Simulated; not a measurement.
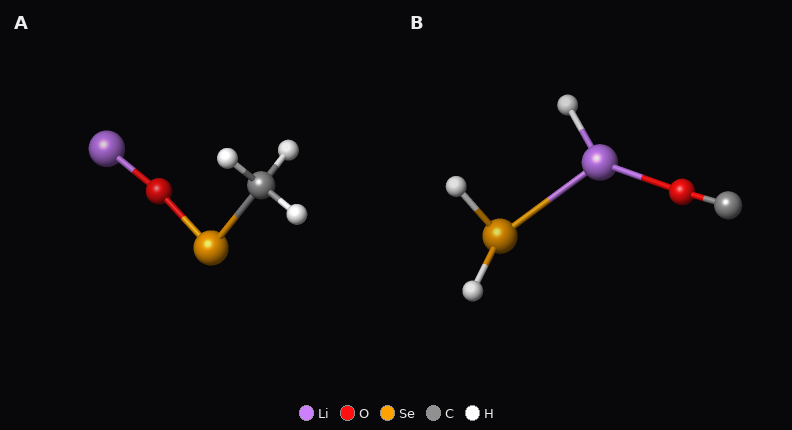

2 stationary structures of one formula. Geometries: PBE0-D4/def2-TZVP. Electronic energies: B3LYP-D4/def2-TZVPP, without zero-point energy. No frequency run is at hand to confirm each as a minimum. Each is one conformer, not always the lowest.

**Which is lowest in energy, and by how much?**

A is lowest (Cs); B lies 42.0 kcal/mol above it (C1).

Of two timed runs behind this (B3LYP-D4/def2-TZVPP), the shorter took 2.7 s of wall time and the longer 3.3 s, on 2 threads of Arm Neoverse V2. Shared hosts; development build.
